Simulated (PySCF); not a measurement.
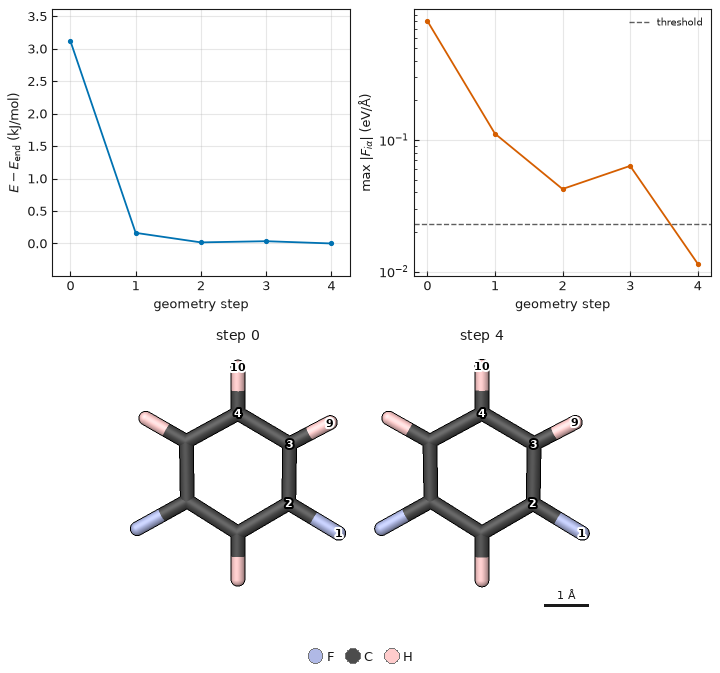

First and last geometry of a relaxation of C₆H₄F₂, with the history of the run. The picture is a stick view, seen at a tilt.

The start comes from GFN2-xTB.

Computed with PySCF, PBE0-D3(BJ)/def2-SVP geometry optimisation, gas phase. 

What do the curves and the structures tell?

Answer. It converged. An H atom moves most after the best rigid fit: 0.025 Å. By element the largest moves are H 0.025 Å, C 0.011 Å, F 0.008 Å. Near-neighbour distances that change, for instance: C–F 1.345 → 1.330 Å, C–H 1.078 → 1.091 Å, C–C 1.383 → 1.390 Å. After 4 geometry steps the energy has fallen by 3.12 kJ/mol. Largest force component: 0.81 eV/Å at the start, 0.011 eV/Å at the end.

| step | E − E(0), kJ/mol | largest force component, eV/Å |
| --- | --- | --- |
| 0 | 0.00 | 0.8067 |
| 1 | -2.95 | 0.1119 |
| 2 | -3.10 | 0.0424 |
| 3 | -3.08 | 0.0636 |
| 4 | -3.12 | 0.0115 |

Run time: the PBE0-D3(BJ)/def2-SVP geometry optimisation behind this (12 atoms in its input) took 40 s on one thread (processor not recorded).
